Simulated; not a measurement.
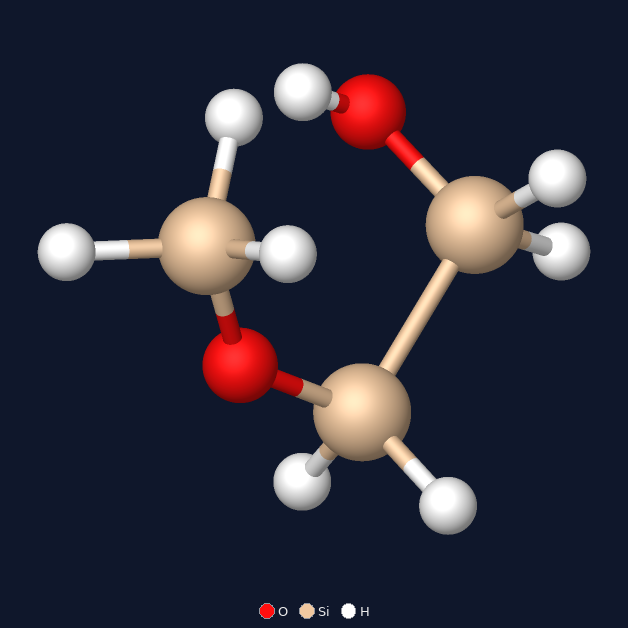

Source: calculation with the program.

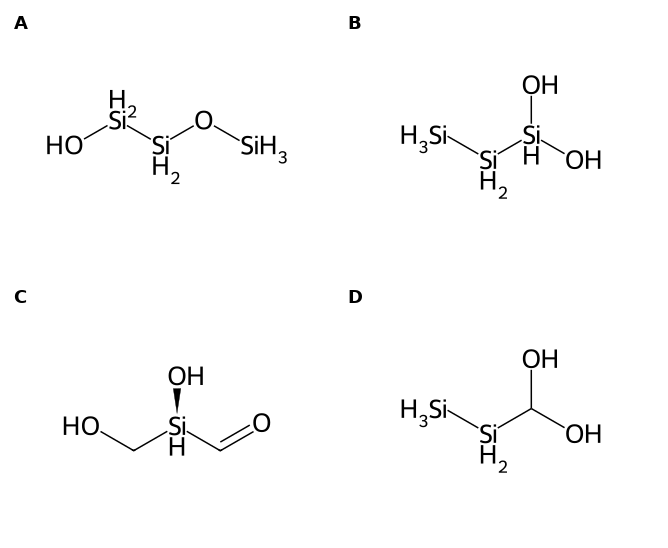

Which structural formula matches the 3D model?

A, `O[SiH2][SiH2]O[SiH3]`.

Timing: 4 timed runs behind this (inputs of 12 to 13 atoms) took 19 s to 3.4 min of wall time each, on 4 threads of Arm Neoverse V1 or Intel Xeon at 2.5 GHz. The hosts were shared, so the times are rough. The program was a development build.
